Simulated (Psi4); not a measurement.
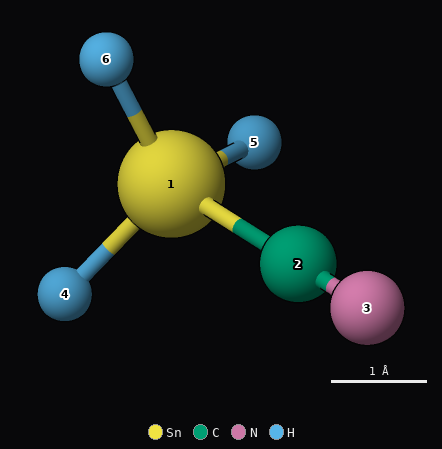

The structure as given in the input (ball-and-stick view, seen at a tilt; atoms are numbered from 1 in the order of the input). Sticks mark near contacts.

## Run report: CH₃NSn, field calculation

The run: field calculation of CH₃NSn (Sn(CN)H3). Method and program: LRC-wPBE/STO-3G, RKS, in an applied electric field (Psi4 1.11).

The geometry comes from this level: GFN2-xTB.

### What the program printed
```
Psi4 1.11 release

   => Loading Basis Set <=

    Name: STO-3G
    Role: ORBITAL
    Keyword: BASIS

         ---------------------------------------------------------
                                   SCF
                              RKS Reference
                        1 Threads,   1525 MiB Core
         ---------------------------------------------------------

  ==> Geometry <==

    Molecular point group: c1
    Full point group: C1

    Geometry (in Angstrom), charge = 0, multiplicity = 1:

       Center              X                  Y                   Z               Mass
    ------------   -----------------  -----------------  -----------------  -----------------
         SN          -0.010460000000    -0.006080000000    -0.642850000000   119.902201630000
         C            0.020990000000     0.015810000000     1.442250000000    12.000000000000
         N            0.043070000000     0.024080000000     2.584360000000    14.003074004430
         H            1.562680000000    -0.004980000000    -1.151110000000     1.007825032230
         H           -0.812930000000     1.354320000000    -1.132680000000     1.007825032230
         H           -0.803360000000    -1.383140000000    -1.099970000000     1.007825032230

  Running in c1 symmetry.

  Rotational constants: A =      2.23154  B =      0.09594  C =      0.09593 [cm^-1]
  Rotational constants: A =  66899.84959  B =   2876.06305  C =   2875.98283 [MHz]
  Nuclear repulsion =  207.490442227134622

  Charge       = 0
  Multiplicity = 1
  Electrons    = 66
  Nalpha       = 33
  Nbeta        = 33

  ==> Algorithm <==

  SCF Algorithm Type is PK.
  DIIS enabled.
  MOM disabled.
  Fractional occupation disabled.
  Guess Type is SAD.
  Energy threshold   = 1.00e-06
  Density threshold  = 1.00e-06
  Integral threshold = 1.00e-12

  ==> Primary Basis <==

  Basis Set: STO-3G
    Blend: STO-3G
    Number of shells: 20
    Number of basis functions: 40
    Number of Cartesian functions: 42
    Spherical Harmonics?: true
    Max angular momentum: 2

  ==> DFT Potential <==

   => LibXC <=

    Version 7.1.2

   => Composite Functional: LRC-WPBE <=

    LRC-WPBE GGA Exchange-Correlation Functional

    Deriv               =              1
    GGA                 =           TRUE
    Meta                =          FALSE

    Exchange Hybrid     =          FALSE
    MP2 Hybrid          =          FALSE

   => Exchange Functionals <=

    1.0000   HJS screened exchange PBE version [omega = 0.3000]

   => Exact (HF) Exchange <=

    1.0000            HF,LR [omega = 0.3000]

   => Correlation Functionals <=

    1.0000   Perdew, Burke & Ernzerhof

   => LibXC Density Thresholds  <==

    XC_HYB_GGA_XC_LRC_WPBE:  1.00E-15

   => Molecular Quadrature <=

    Radial Scheme          =       TREUTLER
    Pruning Scheme         =           NONE
    Nuclear Scheme         =       TREUTLER

    Blocking Scheme        =         OCTREE
    BS radius alpha        =              1
    Pruning alpha          =              1
    Radial Points          =             75
    Spherical Points       =            302
    Total Points           =         127723
    Total Blocks           =           1004
    Max Points             =            256
    Max Functions          =             39
    Weights Tolerance      =       1.00E-15

  ==> Integral Setup <==

  Using in-core PK algorithm.
   Calculation information:
      Number of atoms:                   6
      Number of AO shells:              20
      Number of primitives:             60
      Number of atomic orbitals:        42
      Number of basis functions:        40

      Integral cutoff                 1.00e-12
      Number of threads:                 1

  Performing in-core PK
  Using 1009830 doubles for integral storage.
  We computed 19104 shell quartets total.
  Whereas there are 22155 unique shell quartets.

  Computing range-separated integrals for PK
  We computed 19104 wK shell quartets total.
  Whereas there are 22155 wK unique shell quartets.

  ==> DiskJK: Disk-Based J/K Matrices <==

    J tasked:                  Yes
    K tasked:                   No
    wK tasked:                 Yes
    Omega:               3.000E-01
    Memory [MiB]:             1048
    Schwarz Cutoff:          1E-12

  Cached 100.0% of DFT collocation blocks in 0.093 [GiB].

  Perturbing V by -0.002000 mu(z).
  Minimum eigenvalue in the overlap matrix is 1.5081741346E-01.
  Reciprocal condition number of the overlap matrix is 7.6516721816E-02.
    Using symmetric orthogonalization.

  ==> Pre-Iterations <==

  SCF Guess: Superposition of Atomic Densities via on-the-fly atomic UHF (no occupation information).

   -------------------------
    Irrep   Nso     Nmo
   -------------------------
     A         40      40
   -------------------------
    Total      40      40
   -------------------------

  ==> Iterations <==

                        Total Energy        Delta E     RMS |[F,P]|

   @RKS iter SAD: -6054.85253207412097   -6.05485e+03   0.00000e+00
   @RKS iter   1: -6057.87549447974015   -3.02296e+00   1.50820e-02 ADIIS/DIIS
   @RKS iter   2: -6057.99074165045477   -1.15247e-01   1.45228e-02 ADIIS/DIIS
   @RKS iter   3: -6058.13502751799842   -1.44286e-01   5.44755e-03 ADIIS/DIIS
   @RKS iter   4: -6058.15917263490428   -2.41451e-02   3.74615e-04 ADIIS/DIIS
   @RKS iter   5: -6058.15929224425963   -1.19609e-04   2.52736e-05 DIIS
   @RKS iter   6: -6058.15929294142097   -6.97161e-07   1.69745e-06 DIIS
   @RKS iter   7: -6058.15929294714988   -5.72891e-09   1.54206e-07 DIIS
  Energy and wave function converged.

  ==> Post-Iterations <==

   Electrons on quadrature grid:
      Ntotal   =   65.9999990972 ; deviation = -9.028e-07

    Orbital Energies [Eh]
    ---------------------

    Doubly Occupied:

       1A   -1016.901284     2A   -148.252002     3A   -141.121597
       4A   -141.121286     5A   -141.121286     6A    -27.284425
       7A    -24.687937     8A    -24.686765     9A    -24.686762
      10A    -16.898543    11A    -16.897966    12A    -16.897965
      13A    -16.897151    14A    -16.897149    15A    -13.935419
      16A     -9.831409    17A     -4.084889    18A     -3.008073
      19A     -3.005392    20A     -3.005387    21A     -0.935800
      22A     -0.683155    23A     -0.675490    24A     -0.675460
      25A     -0.653512    26A     -0.653507    27A     -0.580966
      28A     -0.445996    29A     -0.401434    30A     -0.401335
      31A     -0.355117    32A     -0.355081    33A     -0.326659

    Virtual:

      34A      0.242584    35A      0.242703    36A      0.281809
      37A      0.336654    38A      0.401432    39A      0.401822
      40A      1.030070

    Final Occupation by Irrep:
              A
    DOCC [    33 ]
    NA   [    33 ]
    NB   [    33 ]

  @RKS Final Energy: -6058.15929294714988

   => Energetics <=

    Nuclear Repulsion Energy =            207.4904422271346220
    One-Electron Energy =               -8783.7741738300719589
    Two-Electron Energy =                2681.6955244371256413
    DFT Exchange-Correlation Energy =    -163.5710857813377856
    Empirical Dispersion Energy =           0.0000000000000000
    VV10 Nonlocal Energy =                  0.0000000000000000
    Total Energy =                      -6058.1592929471498792

Computation Completed

Properties will be evaluated at   0.000000,   0.000000,   0.000000 [a0]

Properties computed using the SCF density matrix

 Multipole Moments:

 ------------------------------------------------------------------------------------
     Multipole            Electronic (a.u.)      Nuclear  (a.u.)        Total (a.u.)
 ------------------------------------------------------------------------------------

 L = 1.  Multiply by 2.5417464519 to convert [e a0] to [Debye]
 Dipole X            :          0.2582870           -0.2819093           -0.0236223
 Dipole Y            :          0.1274552           -0.1405578           -0.0131026
 Dipole Z            :         15.1978277          -16.5960284           -1.3982007
 Magnitude           :                                                    1.3984616

 ------------------------------------------------------------------------------------

	total time  =          3 seconds =       0.05 minutes

    Psi4 run time: 0:00:02.87
```

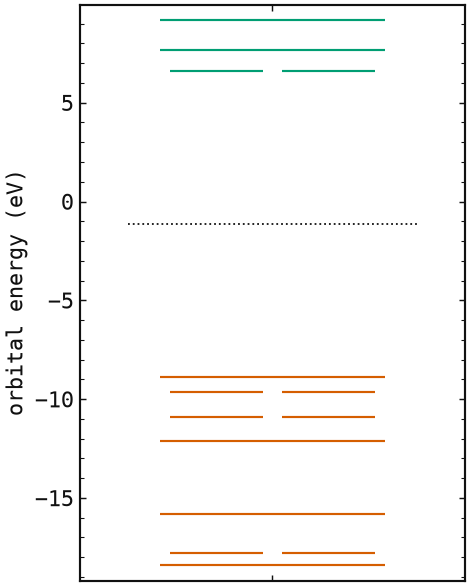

Orbital energies near the frontier; the dotted line parts filled from empty levels, and levels within 0.02 eV of each other stand side by side. Highest filled −8.89 eV, lowest empty 6.60 eV, 15.49 eV apart.

The run was set up as follows.

### Input file (calc.inp)
```
memory 1600 MB

molecule molecule1 {
  0 1
  Sn    -0.010460    -0.006080    -0.642850
  C      0.020990     0.015810     1.442250
  N      0.043070     0.024080     2.584360
  H      1.562680    -0.004980    -1.151110
  H     -0.812930     1.354320    -1.132680
  H     -0.803360    -1.383140    -1.099970
  units angstrom
  symmetry c1
  no_reorient
  no_com
}

set {
  basis STO-3G
  scf_type pk
  perturb_h true
  perturb_with dipole
  perturb_dipole [-0.0, -0.0, -0.002]
}

energy_value, wavefunction = energy("lrc-wpbe", return_wfn=True)
```

Run as:
```bash
psi4 -n 1 calc.inp calc.out
```

### Key numbers

```tsv
quantity	value
outcome	converged
total energy	−6058.159293 hartree
basis functions	40
HOMO	−8.89 eV
LUMO	6.60 eV
dipole moment	3.55 D
hardware	1 thread of Intel Xeon @ 2.80GHz (Skylake/Cascade Lake), 24 GiB of memory available, shared host
wall time	3.9 s
peak memory	0.3 GiB
```
